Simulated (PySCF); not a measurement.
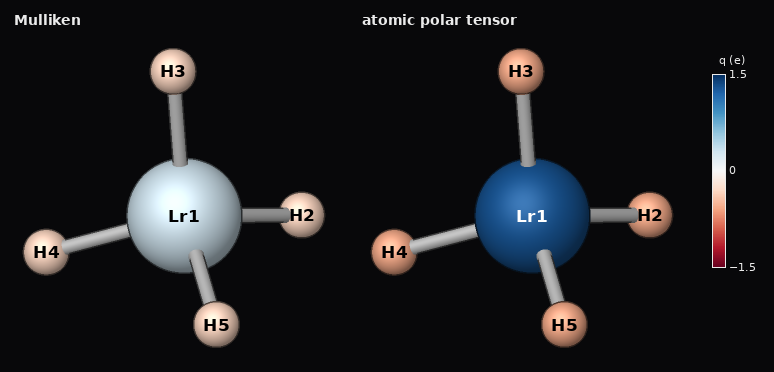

Atomic charges of one calculation by 2 schemes, on one colour scale. The species has charge −1 and is a spin singlet. Computed geometry: PBE0/RSC97/def2-TZVP with core potentials optimisation. Method: PBE0/RSC97/def2-TZVP, core potentials on Lr (PySCF 2.14.0).

### Which scheme gives the most polar picture (largest mean size of the charges)?

The atomic polar tensor charges are the largest in size here.

List the charges (e), one line for each set of equivalent atoms.

```csv
atom,Mulliken,atomic polar tensor
Lr1,0.30,1.29
"H2, H3, H4…",−0.32,−0.57
```

The search tried a few shapes and spins; others may lie lower.

Cost: the PySCF run behind this (5 atoms in its input) took 18 s on 4 threads (processor not recorded).
